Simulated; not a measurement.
# Simulated STM of Nb(100)-(3x1)-Pb, hollow site, part 2 of 3

Wanted: filled- and empty-state images of Nb(100)-(3x1)-Pb, hollow site.

Plane-wave DFT, PBE, built-in PAW (the session's first sound run).

So far, work function, upper face (eV): step 2 (relaxation) 4.15.

## 3. Images and spectra

This step: plane-wave DFT, PBE, built-in PAW; Tersoff-Hamann images.

In the Tersoff-Hamann model the current follows the density of the states between the Fermi level and the bias, at the tip's place. That density is a faint tail, so the mesh is dense, empty bands are added and converged tightly, and narrow windows give the spectrum.

input.yaml

```yaml
crystal:
  lattice:
    - [9.9, 0.0, 0.0]
    - [0.0, 3.3, 0.0]
    - [0.0, 0.0, 25.732932254]
  atoms:
    - { symbol: Nb, position: [1.7e-09, 0.0, 0.3303160291] }
    - { symbol: Nb, position: [0.3333333317, 0.0, 0.3303160291] }
    - { symbol: Nb, position: [0.6666666667, 0.0, 0.3303160291] }
    - { symbol: Nb, position: [0.1666666667, 0.5, 0.3944361995] }
    - { symbol: Nb, position: [0.5000000017, 0.5, 0.3944361995] }
    - { symbol: Nb, position: [0.8333333317, 0.5, 0.3944361995] }
    - { symbol: Nb, position: [0.0023326775, 0.0, 0.4591135836] }
    - { symbol: Nb, position: [0.3310006559, 0.0, 0.4591135836] }
    - { symbol: Nb, position: [0.6666666667, 0.0, 0.4580009182] }
    - { symbol: Nb, position: [0.1666666667, 0.5, 0.5272009481] }
    - { symbol: Nb, position: [0.5022486381, 0.5, 0.5225063535] }
    - { symbol: Nb, position: [0.8310846952, 0.5, 0.5225063535] }
    - { symbol: Nb, position: [-0.0192763126, 0.0, 0.5837101897] }
    - { symbol: Nb, position: [0.3526096459, 0.0, 0.5837101897] }
    - { symbol: Nb, position: [0.6666666667, 0.0, 0.5818731522] }
    - { symbol: Pb, position: [0.1666666667, 0.5, 0.6533621771] }
kpoints:
  mp_grid: { grid: [6, 18, 1] }
hamiltonian:
  xc: pbe
scf:
  occupations: { method: fermi_dirac, width: 0.05 }
  convergence: { dr2_threshold: 1.0e-09 }
  n_extra_bands: 31
efield:
  axis: 3
  dipole_correction: true
  ramp_position: 0.97
  ramp_width: 0.06
output:
  band_densities:
    - { e_range: [-0.05, 0] }
    - { e_range: [-0.4, 0] }
    - { e_range: [-1.2, 0] }
    - { e_range: [0, 0.05] }
    - { e_range: [0, 0.4] }
    - { e_range: [0, 1.2] }
    - { e_range: [-2.0, -1.8] }
    - { e_range: [-1.8, -1.6] }
    - { e_range: [-1.6, -1.4] }
    - { e_range: [-1.4, -1.2] }
    - { e_range: [-1.2, -1.0] }
    - { e_range: [-1.0, -0.8] }
    - { e_range: [-0.8, -0.6] }
    - { e_range: [-0.6, -0.4] }
    - { e_range: [-0.4, -0.2] }
    - { e_range: [-0.2, 0.0] }
    - { e_range: [0.0, 0.2] }
    - { e_range: [0.2, 0.4] }
    - { e_range: [0.4, 0.6] }
    - { e_range: [0.6, 0.8] }
    - { e_range: [0.8, 1.0] }
    - { e_range: [1.0, 1.2] }
    - { e_range: [1.2, 1.4] }
    - { e_range: [1.4, 1.6] }
    - { e_range: [1.6, 1.8] }
    - { e_range: [1.8, 2.0] }
  band_residual_tolerance: 0.0001
  dos: { projected: true, e_range: [-5, 4] }
  write_potential: true
  write_density: true
  volumetric_format: npy
```

Started as:

```bash
> dft run input.yaml --threads 4 --pin off --max-ram 6144MiB --backend cpu --events-out ev --progress --plain --runs-dir out
```

Numbers of over 12 decimals in the logs are rounded to 6 here.

Log:

```text
[...]
Crystal: 16 atoms, lattice volume = 840.695 Å³
Basis set: ecut = 420 eV, 16517 PW (Γ)
Bands: 136, of which v1, the nominal top of the filled ones, is band 105 counted from 1 (104 counted from 0)
Symmetry: 4 space group operations
[...]
k-points: 40 of 108
[...]
SCF iter   1: F=—  HF=-80182.212771 eV  |F-HF|=—  |Δ(HF+E_count)|=         —  Δρ=7.92e-3  dr2=9.44e0  ethr=1.77e-3  p=-0.095 e·Å  D=-2.05e-2 V/Å  ΔV_dip=0.53 eV  dr2_dipole=1.62e0  V_vac-E_F(+/−)=4.56/4.03 eV  ⟨swp⟩=9.7  Hψ=27333  notcnv=0  defer=47
[...]
SCF iter  12: F=-80181.958130 eV  HF=-80181.958130 eV  |F-HF|=1.02e-10  |Δ(HF+E_count)|=  8.15e-10  Δρ=7.18e-8  dr2=1.45e-10  ethr=1.00e-12  p=-0.074 e·Å  D=-1.59e-2 V/Å  ΔV_dip=0.41 eV  dr2_dipole=1.34e-11  V_vac-E_F(+/−)=4.14/3.73 eV  ⟨swp⟩=18.4  Hψ=21040  notcnv=0
SCF 1 converged in 12 iterations: F = -80181.958130 eV  dr2 = 1.45e-10
[...]
NSCF: frozen V_eff on 20 k-points
efield: sawtooth ramp at fractional position 0.9700 (kept from the solve that this one continues, or follows in the run), width 0.0600; the density the first Hamiltonian is built on has a dipole p = -0.074 e·Å; the dipole correction subtracts the counter field D = -1.59e-2 V/Å, which shifts the + side's vacuum level by +0.41 eV against the − side's; the planar-averaged density in the ramp window peaks in size at 1.1e-6 e/Å³
[...]
SCF converged after 12 iterations
Free energy (F): -80181.958130 eV
[...]
Internal energy: -80181.786472 eV  (E = F + TS)
E sigma→0 (E₀):  -80181.872301 eV
Entropy (-TS):   -0.171658 eV (-10.729 meV/atom)
Fermi energy:    3.728185 eV
Dipole field:    D = -0.015934 V/Å  (p = -0.074027 e·Å, saw-weighted, corrected)
Work function:   Φ+ = 4.1406 eV   Φ− = 3.7306 eV
[...]
--- Band table (eV; the first three rows and the last of 40) ---
  k-point 0: bands = [... 101 lower, 3.8128, 3.9008, 3.9165, 3.9258, 4.0044, 4.1111, 4.1118, 4.1324, ... 27 higher]
  k-point 1: bands = [... 101 lower, 3.7584, 3.8363, 3.8464, 3.8747, 3.8875, 4.0039, 4.0436, 4.1442, ... 27 higher]
  k-point 2: bands = [... 101 lower, 3.6192, 3.6684, 3.7724, 3.7954, 3.7984, 3.8557, 3.9050, 3.9848, ... 27 higher]
  k-point 39: bands = [... 101 lower, 3.6128, 3.6842, 3.7325, 3.8085, 4.0539, 4.0920, 4.3545, 4.4238, ... 27 higher]
--- Band densities, each state counted as filled ---
  window                                       electrons  max residual (eV)  cut levels
  e_range: [-0.05, 0]                           0.703704             3.6e-6           0
  e_range: [-0.4, 0]                            8.074074             3.6e-6           0
  e_range: [-1.2, 0]                           26.740741             3.6e-6           0
  e_range: [0, 0.05]                            1.333333             8.5e-6           0
  e_range: [0, 0.4]                             8.870370             1.7e-5           0
  e_range: [0, 1.2]                            22.259259             3.5e-5           0
  e_range: [-2, -1.8]                           3.481481             1.6e-6           0
  e_range: [-1.8, -1.6]                         3.685185             1.7e-6           0
  e_range: [-1.6, -1.4]                         6.037037             2.4e-6           0
  e_range: [-1.4, -1.2]                         4.592593             2.5e-6           0
  e_range: [-1.2, -1]                           5.870370             2.5e-6           0
  e_range: [-1, -0.8]                           4.166667             2.5e-6           0
  e_range: [-0.8, -0.6]                         4.388889             2.5e-6           0
  e_range: [-0.6, -0.4]                         4.240741             2.4e-6           0
  e_range: [-0.4, -0.2]                         4.185185             2.5e-6           0
  e_range: [-0.2, 0]                            3.888889             3.6e-6           0
  e_range: [0, 0.2]                             4.666667             1.5e-5           0
  e_range: [0.2, 0.4]                           4.203704             1.7e-5           0
  e_range: [0.4, 0.6]                           3.740741             3.4e-5           0
  e_range: [0.6, 0.8]                           3.500000             3.5e-5           0
  e_range: [0.8, 1]                             3.462963             3.4e-5           0
  e_range: [1, 1.2]                             2.685185             3.4e-5           0
  e_range: [1.2, 1.4]                           2.129630             2.9e-5           0
  e_range: [1.4, 1.6]                           3.481481             3.3e-5           0
  e_range: [1.6, 1.8]                           3.925926             3.5e-5           0
  e_range: [1.8, 2]                             3.777778             3.4e-5           0
```

Wall time 4.5 min (4 threads of AMD EPYC 7B13 (Zen 3), shared host); peak memory 5.8 GiB; 18 min of CPU time.

This step gave:

| Property | Result |
| --- | --- |
| energy at zero smearing | -80181.8723 eV |
| work function, upper face | 4.141 eV |
| work function, lower face | 3.731 eV |
| dipole along the normal | -0.07403 e·Å |
| decay constant at -0.05 V | 1.193 Å⁻¹ |
| decay constant at -0.4 V | 1.178 Å⁻¹ |
| decay constant at -1.2 V | 1.195 Å⁻¹ |
| decay constant at +0.05 V | 1.114 Å⁻¹ |
| decay constant at +0.4 V | 1.088 Å⁻¹ |
| decay constant at +1.2 V | 1.034 Å⁻¹ |
| step between the vacuum levels | 0.4100 eV |

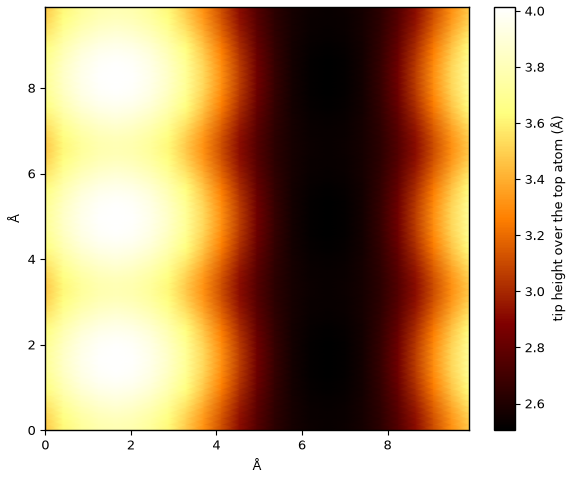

Tip height over the top atom over a1 and a2. Constant current at the density 4.220e-06 e/Å^3, sample bias +0.05 V. The cell is repeated, with its origin at the lower left corner.

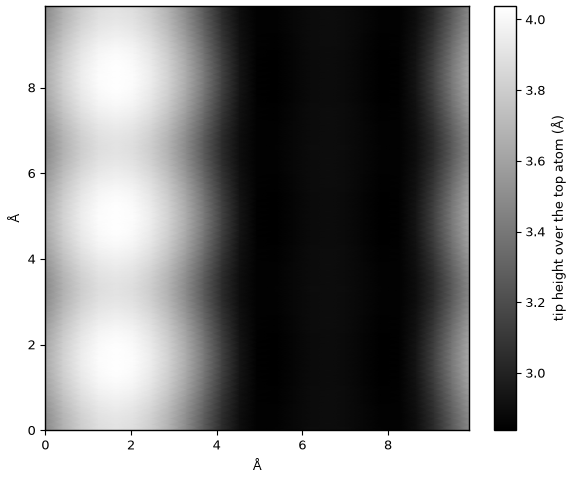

Tip height over the top atom over a1 and a2. Constant current at the density 8.955e-05 e/Å^3, sample bias +1.2 V. The cell is repeated, with its origin at the lower left corner.

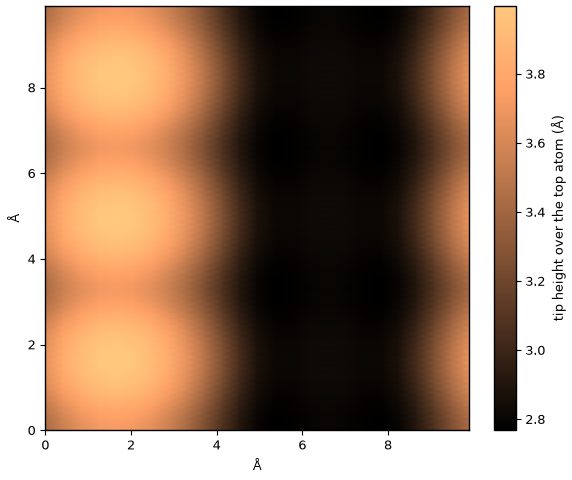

Tip height over the top atom over a1 and a2. Constant current at the density 1.647e-06 e/Å^3, sample bias -0.05 V. The cell is repeated, with its origin at the lower left corner.

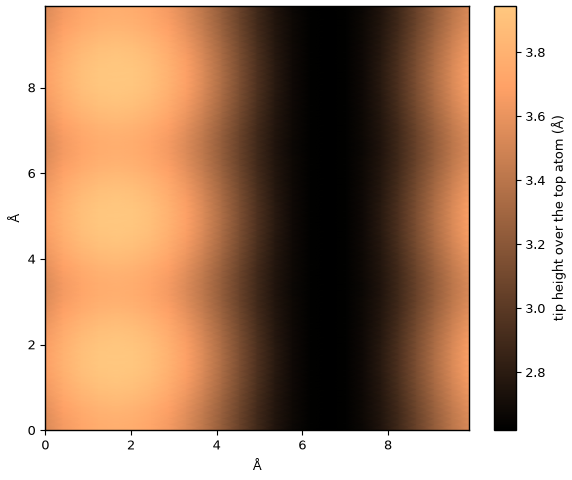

Tip height over the top atom over a1 and a2. Constant current at the density 4.591e-05 e/Å^3, sample bias -1.2 V. The cell is repeated, with its origin at the lower left corner.

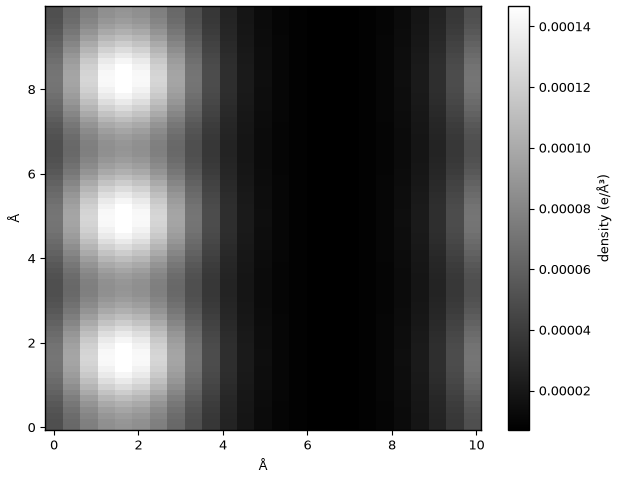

Density over a1 and a2. Constant height 3.5 Å over the top atom, sample bias -1.2 V. The cell is repeated, with its origin at the lower left corner.

Local density of states 4 A over the top atom against energy, zero at the Fermi level; values in e/(Å³ eV):

| energy (eV) | mean over the cell | over Pb (atom 16) | over Nb (atom 13) |
| --- | --- | --- | --- |
| -1.90 | 8.1e-6 | 2.9e-5 | 9.2e-6 |
| -1.70 | 3.4e-6 | 1.2e-5 | 3.7e-6 |
| -1.50 | 8.2e-6 | 2.6e-5 | 1.0e-5 |
| -1.30 | 5.2e-6 | 1.5e-5 | 6.6e-6 |
| -1.10 | 1.2e-5 | 3.2e-5 | 1.5e-5 |
| -0.90 | 1.2e-5 | 2.6e-5 | 1.7e-5 |
| -0.70 | 1.2e-5 | 3.2e-5 | 1.5e-5 |
| -0.50 | 1.3e-5 | 4.0e-5 | 1.4e-5 |
| -0.30 | 9.7e-6 | 3.6e-5 | 9.2e-6 |
| -0.10 | 1.1e-5 | 3.5e-5 | 1.2e-5 |
| -0.03 | 1.0e-5 | 3.4e-5 | 9.6e-6 |
| 0.03 | 2.8e-5 | 9.0e-5 | 3.0e-5 |
| 0.10 | 1.9e-5 | 4.9e-5 | 2.0e-5 |
| 0.30 | 1.6e-5 | 4.4e-5 | 1.8e-5 |
| 0.50 | 2.1e-5 | 6.1e-5 | 2.5e-5 |
| 0.70 | 2.1e-5 | 6.5e-5 | 2.4e-5 |
| 0.90 | 4.0e-5 | 1.3e-4 | 4.2e-5 |
| 1.10 | 4.2e-5 | 1.4e-4 | 4.3e-5 |
| 1.30 | 4.0e-5 | 1.2e-4 | 4.4e-5 |
| 1.50 | 4.2e-5 | 1.0e-4 | 4.8e-5 |
| 1.70 | 4.5e-5 | 1.1e-4 | 5.0e-5 |
| 1.90 | 6.9e-5 | 1.9e-4 | 7.8e-5 |

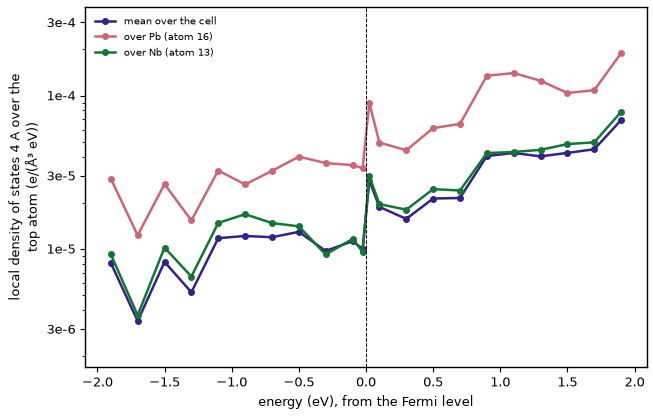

Local density of states 4 A over the top atom against energy.

States from -1.2 to 0 eV. Table of planar mean of the window's density by height over the top atom:

| height over the top atom (Å) | planar mean of the window's density (e/Å³) |
| --- | --- |
| 1.50 | 0.00444 |
| 1.75 | 0.00263 |
| 2.00 | 0.00152 |
| 2.25 | 8.6e-4 |
| 2.50 | 4.8e-4 |
| 2.75 | 2.7e-4 |
| 3.00 | 1.5e-4 |
| 3.25 | 8.3e-5 |
| 3.50 | 4.6e-5 |
| 3.75 | 2.5e-5 |
| 4.00 | 1.4e-5 |
| 4.25 | 7.6e-6 |
| 4.50 | 4.2e-6 |
| 4.75 | 2.3e-6 |
| 5.00 | 1.3e-6 |
| 5.25 | 6.9e-7 |
| 5.50 | 3.8e-7 |
| 5.75 | 2.1e-7 |
| 6.00 | 1.2e-7 |
| 6.25 | 6.4e-8 |
| 6.50 | 3.6e-8 |
| 6.75 | 2.0e-8 |
| 7.00 | 1.1e-8 |

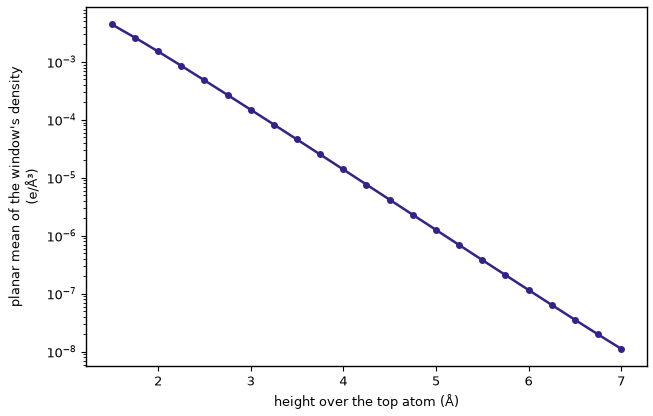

Planar mean of the window's density, plotted against height over the top atom.

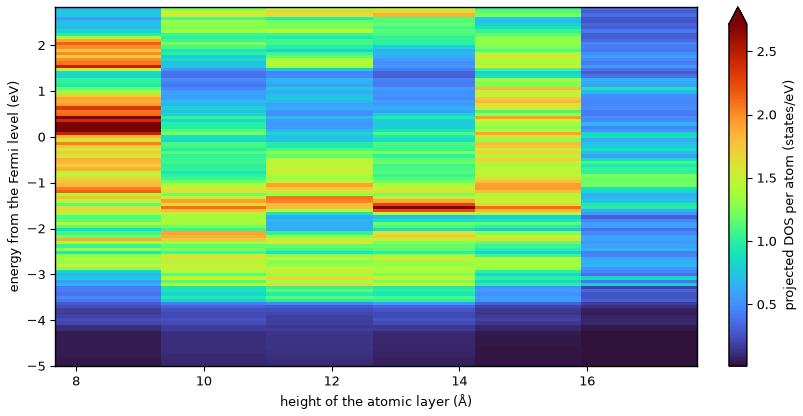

Projected DOS per atom over height of the atomic layer and energy from the Fermi level. Layers: Nb3 Nb3 Nb3 Nb3 Nb3 Pb from below.

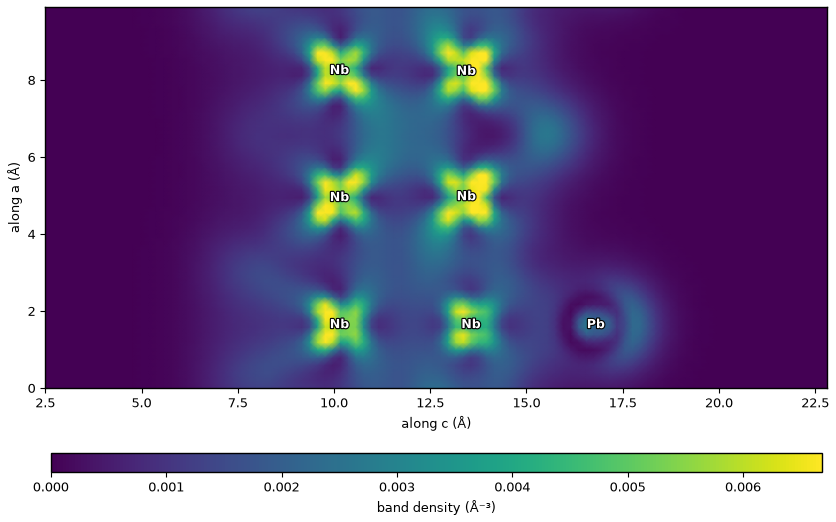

Band density in the ca plane at fractional y = 0.500, with atoms of Nb and Pb within 0.2 Å of it. The far vacuum is left out of the map.

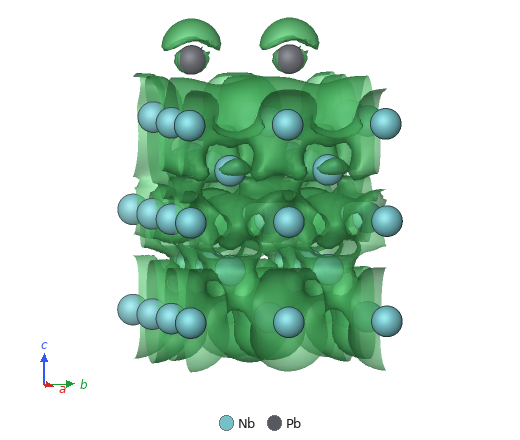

Surface of band density = 0.0016 Å⁻³, which holds about 70 % of the integral of its size. 1×2×1 cells are drawn.

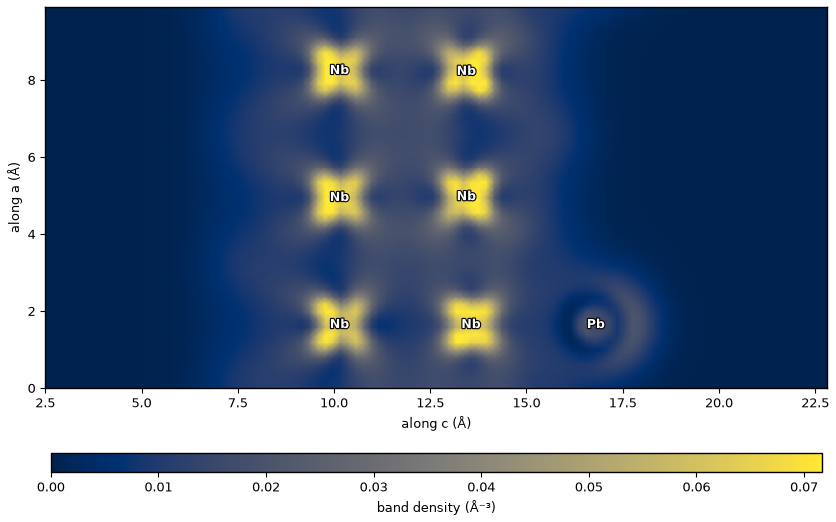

Band density in the ca plane at fractional y = 0.500, with atoms of Nb and Pb within 0.2 Å of it. The far vacuum is left out of the map.

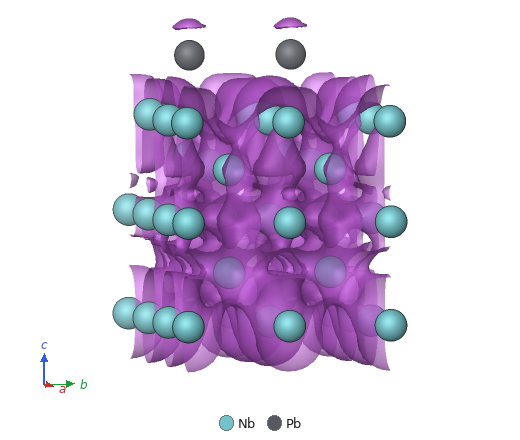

Surface of band density = 0.019 Å⁻³, which holds about 70 % of the integral of its size. 1×2×1 cells are drawn.

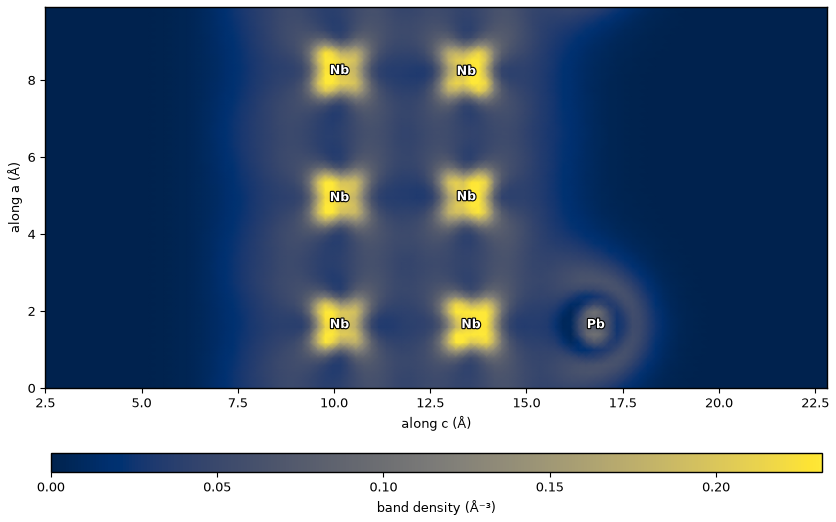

Band density in the ca plane at fractional y = 0.500, with atoms of Nb and Pb within 0.2 Å of it. The far vacuum is left out of the map.

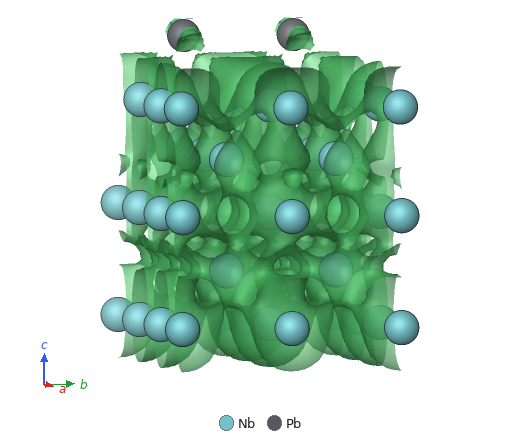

Surface of band density = 0.064 Å⁻³, which holds about 70 % of the integral of its size. 1×2×1 cells are drawn.

By hand: a state at energy E under a flat barrier decays with κ = 0.512 √(barrier in eV) Å⁻¹. For the window at +0.05 V the mean barrier is 4.14 − (+0.03) = 4.12 eV, so κ = 1.04 Å⁻¹ for states at the zone centre; the fit gives 1.11 Å⁻¹. It is larger, as for states with momentum along the surface, which decay faster.

Over the biases and setpoints the corrugation runs from 1.1 to 1.5 Å.

(Continued in part 3 of 3.)

[Logs are printed without paths, hosts, clocks, repeated set-up lines and the standing remarks that a program may print on its own settings, such as how far it seeks lower states.]

[Hosts, paths, dates, database ids (printed as entryN), source tags and the programs' standing remarks are cut or masked in the printed files.]
